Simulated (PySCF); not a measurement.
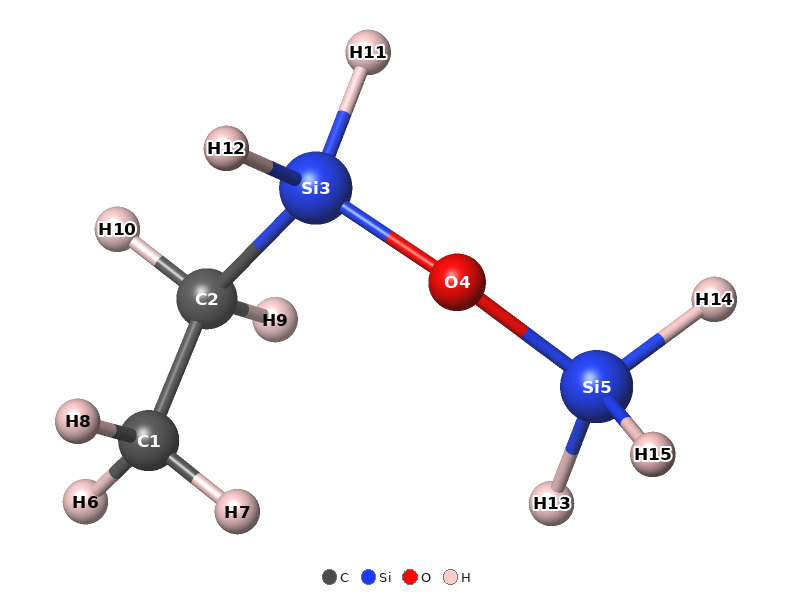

Computed geometry: PBE0-D3(BJ)/def2-SVP optimisation. No frequency run is at hand to confirm it as a minimum. Properties computed with B3LYP/pcJ-1 indirect spin-spin coupling, non-relativistic, gas phase (PySCF 2.14.0). Isotopes: 13C, 1H, 17O, 29Si.

Give the spin–spin coupling constants of these pairs, with the number of bonds between them: O4/Si5, Si3/H10, Si3/H6, Si3/H15.

| pair | bonds apart | J (Hz) |
| --- | --- | --- |
| O4, Si5 | 1 | −20.8 |
| Si3, H10 | 2 | 1.5 |
| Si3, H6 | 3 | −20.1 |
| Si3, H15 | 3 | −5.9 |

The B3LYP/pcJ-1 indirect spin-spin coupling run behind this (15 atoms in its input) took 46 s of wall time on one thread of Arm Neoverse V1, with a peak memory of 0.99 GiB. The host was shared, so the time is rough.
